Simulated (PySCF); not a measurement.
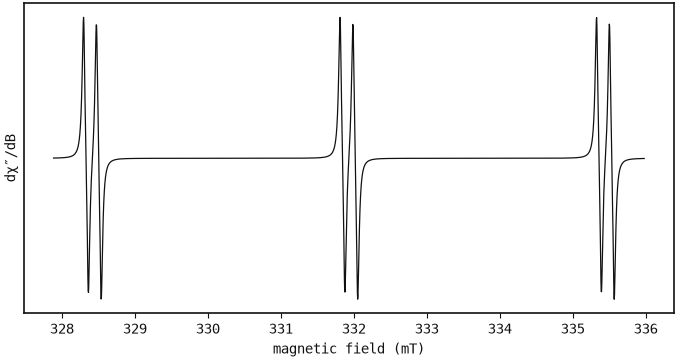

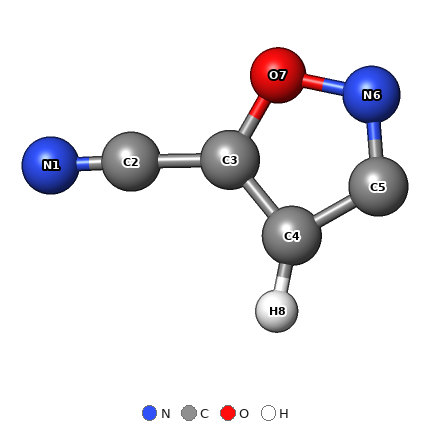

First-order isotropic EPR spectrum (fast tumbling, first derivative) of C₄HN₂O, SMILES N#Cc1c[c]no1, doublet at 9.30 GHz, Lorentzian lines of 0.05 mT full width at half height, from computed g and hyperfine couplings (B3LYP/pcH-1 in PySCF, at a GFN2-xTB geometry (no frequency check), gas phase); values of one conformer, averaged over methyl-type rotors alone; no vibrational averaging; dilute isotopes left out. The SMILES is one Lewis form and needn't show where the spin sits.

Question: Which couplings does the calculation give? The spectrum shows the sizes of those above the line width, not their signs.

Answer:
```tsv
nuclei	isotope	a (mT)	a (MHz)
N6	¹⁴N	3.51	98.5
H8	¹H	0.18	5.0
N1	¹⁴N	0.02	0.7
```

Question: What is the g value, and how wide is the spectrum?

Answer: g_iso = 2.0018, which centres the spectrum at 331.9 mT; it spans 7.2 mT.

Note: the tight-binding geometry is rougher than a DFT one and adds to the error.

Timing: the PySCF run behind this (8 atoms in its input) took 37 s on one thread (processor not recorded).
